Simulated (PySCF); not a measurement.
## Run report: PF₅, polarizability calculation

- system: PF₅
- method: PBE0/cc-pVDZ, RKS (PySCF 2.14.0)

The geometry comes from this level: GFN2-xTB.

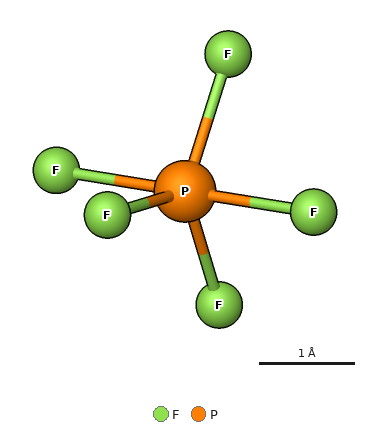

Fig. 1: The input geometry (ball-and-stick view, seen at a tilt). Bond lengths as drawn: F–P 1.56 to 1.59 Å.

Input (calc.py)
```python
import numpy
from pyscf import gto, dft
from pyscf.prop.polarizability import rks

mol = gto.Mole()
mol.atom = 'input.xyz'
mol.verbose = 3
mol.basis = 'cc-pvdz'
mol.max_memory = 1860
mol.charge = 0
mol.build()

mf = dft.RKS(mol)
mf.xc = 'pbe0'
mf.conv_tol = 1e-10
mf.grids.level = 0
mf.kernel()
if not mf.converged:
    mf = mf.newton().run(mf.mo_coeff, mf.mo_occ)

etot = mf.e_tot
print('Final energy', etot)
pol = rks.Polarizability(mf)
alpha = pol.polarizability()
print('isotropic polarizability %.4f bohr^3' % (numpy.trace(alpha) / 3))
alpha_w = pol.polarizability_with_freq(freq=0.0774)
```

File input.xyz
```
6

F     -0.028740    -1.201520     0.992810
P     -0.000680     0.000150    -0.000180
F     -1.328670     0.538480    -0.615080
F      0.154780    -1.010300    -1.217270
F      1.358380     0.664300    -0.378660
F     -0.155070     1.008900     1.218380
```

Command:
```bash
OMP_NUM_THREADS=1 python calc.py
```

The program's output
```
converged SCF energy = -840.091420178707
Final energy -840.0914201787074
isotropic polarizability 18.3517 bohr^3
```

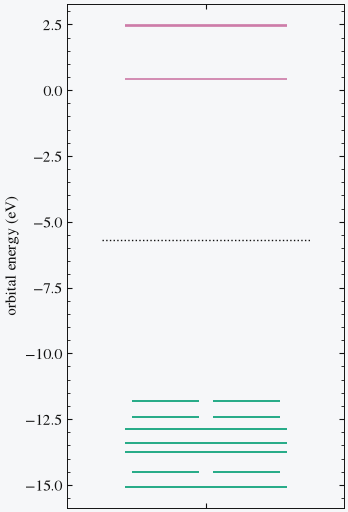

Fig. 2: Orbital energies near the frontier; the dotted line parts filled from empty levels, and levels within 0.02 eV of each other stand side by side. Highest filled −11.82 eV, lowest empty 0.44 eV, 12.26 eV apart.

Key numbers

| quantity | value |
| --- | --- |
| outcome | converged |
| total energy | −840.091420 hartree |
| basis functions | 88 |
| HOMO | −11.82 eV |
| LUMO | 0.44 eV |
| dipole moment | 0.01 D |
| hardware | 1 thread of Arm Neoverse V1, 24 GiB of memory available, shared host |
| wall time | 45 s |
| peak memory | 0.21 GiB |
